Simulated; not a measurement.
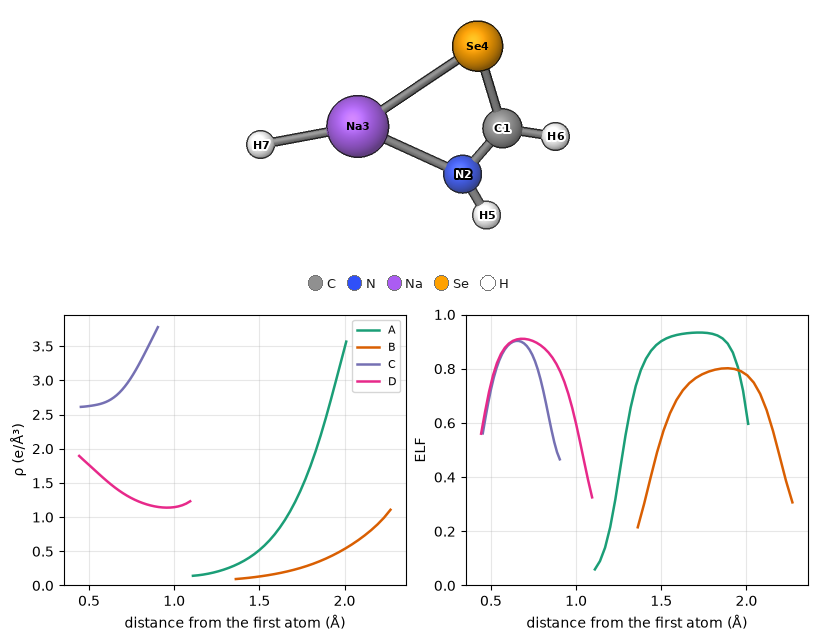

*CH3NNaSe (charge −1). Electron density and electron localisation function along straight lines between neighbouring atoms. The curves leave out the atomic cores. The structure is drawn too.*

Geometry: PBE0-D3(BJ)/def2-SVPD.

Computed with an electronic-structure code, isolated molecule in a Gaussian basis; Kohn-Sham density functional theory, functional PBE0.

Input

```
crystal:
  periodic: [false, false, false]
  atoms:
    - {symbol: C, position_ang: [-0.673724, 1.054551, 2.192171]}
    - {symbol: "N", position_ang: [-1.854015, 1.551113, 2.022643]}
    - {symbol: Na, position_ang: [-2.608367, 0.552163, -0.025263]}
    - {symbol: Se, position_ang: [0.138336, -0.153914, 1.031469]}
    - {symbol: H, position_ang: [-2.101686, 2.191160, 2.776714]}
    - {symbol: H, position_ang: [-0.069769, 1.340617, 3.074898]}
    - {symbol: H, position_ang: [-4.178333, 0.479664, -1.330692]}
basis:
  gaussian:
    orbitals: def2-TZVPD
hamiltonian:
  xc: {name: PBE0}
total_charge: -1
output: {forces: true, orbitals: {seedname: orbitals}}
```

Launched as:

```sh
dft run input.yaml --threads 2 --pin off --max-ram 4350MiB --events-out events.jsonl --progress --plain --runs-dir runs
```

### Which curve belongs to which contact (C–N, C–Se, Na–N and Na–Se)? The first atom named is at distance zero.

Curve A: Na–N (2.40 Å): ρ is about 0.17 e/Å³ halfway; the ELF peaks at about 0.95 in the valence shell of N, 0.7 Å from its nucleus, and is about 0.20 at the midpoint; a closed-shell, largely ionic contact. Curve B: Na–Se (3.03 Å): ρ at the midpoint is about 0.14 e/Å³; the ELF peaks at about 0.80 in the valence shell of Se, 1.1 Å from its nucleus, and falls to about 0 next to Na: a largely ionic contact. Curve C: C–N (1.29 Å): ρ at the midpoint is about 2.8 e/Å³; the ELF peaks at about 0.90 between the atoms: localised, covalent bonding. Curve D: C–Se (1.86 Å): the density is about 1.1 e/Å³ at the midpoint; the ELF peaks at about 0.90 between the atoms: a covalent bond.

Run time: the run behind this (7 atoms in its input) took 8.7 s on 2 threads of Arm Neoverse V1. The host was shared, and the program was a development build.
